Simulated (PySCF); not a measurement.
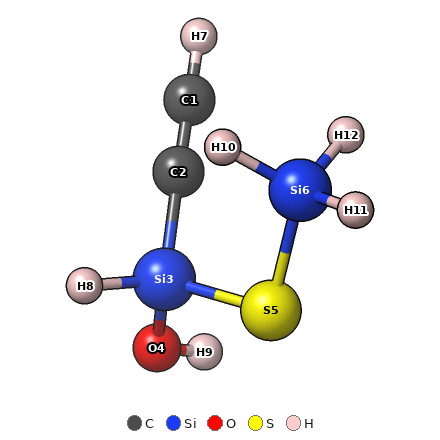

C₂H₆OSSi₂, SMILES C#C[Si@@H](O)S[SiH3]. Vertical core-electron binding energies by ΔSCF (PBE, pcX-2 on the ionised atom, pcseg-1 elsewhere, spin-free X2C; PySCF, at a PBE0-D3(BJ)/def2-SVP geometry (no frequency check)), gas phase, against the vacuum level. One atom of each kind was ionised; within a panel, areas follow the number of like atoms and 2j + 1 (2p levels are split by first-order spin-orbit coupling, an approximation), each panel is scaled alone, Gaussians of 0.4 eV full width. Only the regions named are shown. Lines closer than the width merge in the curve. The order of lines from different atoms under 0.3 eV apart is within the error of the method.

**Predict the Si 2p and C 1s photoelectron lines.**

```
   level  atoms  binding energy (eV)
Si 2p1/2    Si3                107.8
Si 2p3/2    Si3                107.2
Si 2p1/2    Si6                107.2
Si 2p3/2    Si6                106.5
    C 1s     C1                290.0
    C 1s     C2                289.7
```

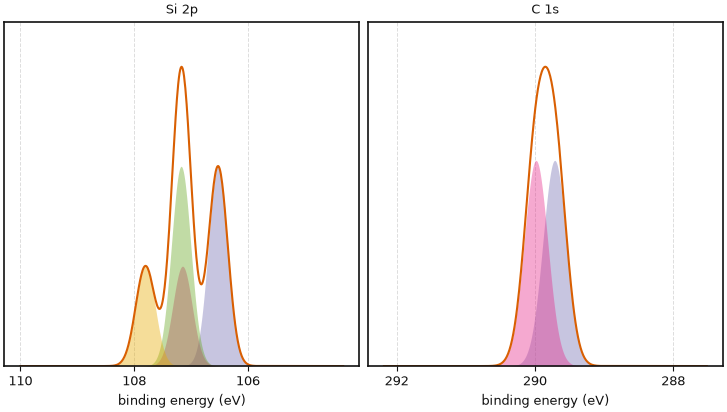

Note: one conformer of a flexible molecule.

Timing: the PySCF run behind this (12 atoms in its input) took 74 s (wall time) on one thread of Arm Neoverse N1, with a peak memory of 0.63 GiB. The host was shared with other jobs.
